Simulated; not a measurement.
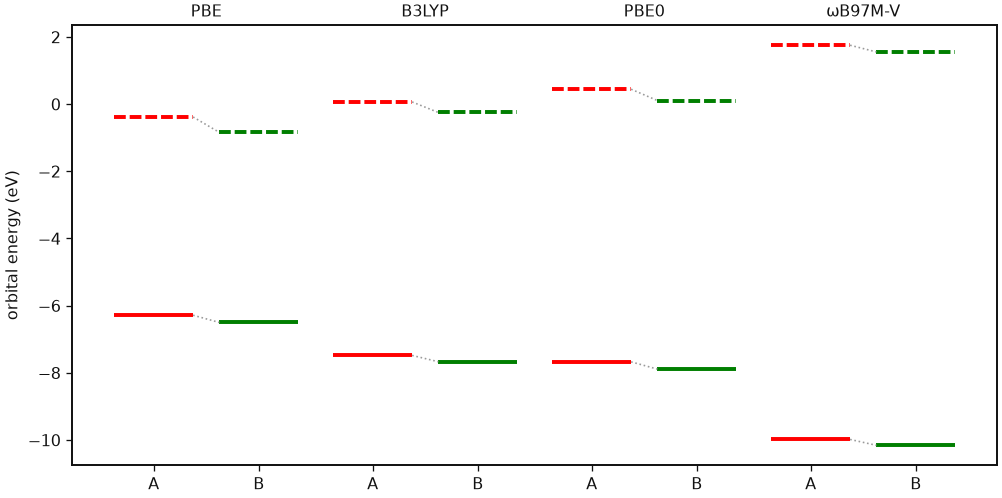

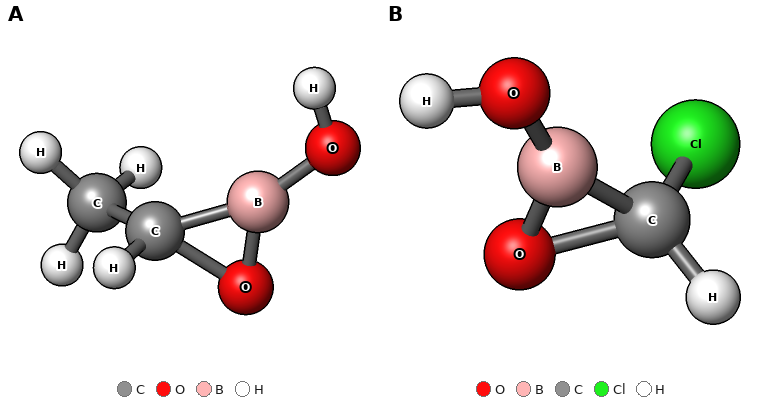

One change: A, C₂H₅BO₂ (SMILES C[C@H]1OB1O), becomes B, CH₂BClO₂ (SMILES OB1O[C@H]1Cl). CH₃ on C is replaced by Cl. HOMO (solid) and LUMO (dashed) computed in def2-TZVPP at PBE0-D4/def2-TZVP geometries, both minima by their frequencies, gas phase. Empty levels above zero depend strongly on the basis.

Q: What does the change do to HOMO and LUMO?

A: PBE: the HOMO falls by 0.22 eV, the LUMO falls by 0.46 eV, and the separation goes from 5.90 to 5.66 eV. B3LYP: the HOMO falls by 0.19 eV, the LUMO falls by 0.31 eV, and the separation goes from 7.55 to 7.42 eV. PBE0: the HOMO falls by 0.22 eV, the LUMO falls by 0.34 eV, and the separation goes from 8.12 to 8.00 eV. ωB97M-V: the HOMO falls by 0.18 eV, the LUMO falls by 0.20 eV, and the separation goes from 11.74 to 11.71 eV.

Q: Do the functionals agree on the effect?

A: They agree on the direction for both levels; the HOMO shift lies between −0.22 and −0.18 eV and the LUMO shift between −0.46 and −0.20 eV, while the separations themselves differ by up to 6.1 eV between functionals.
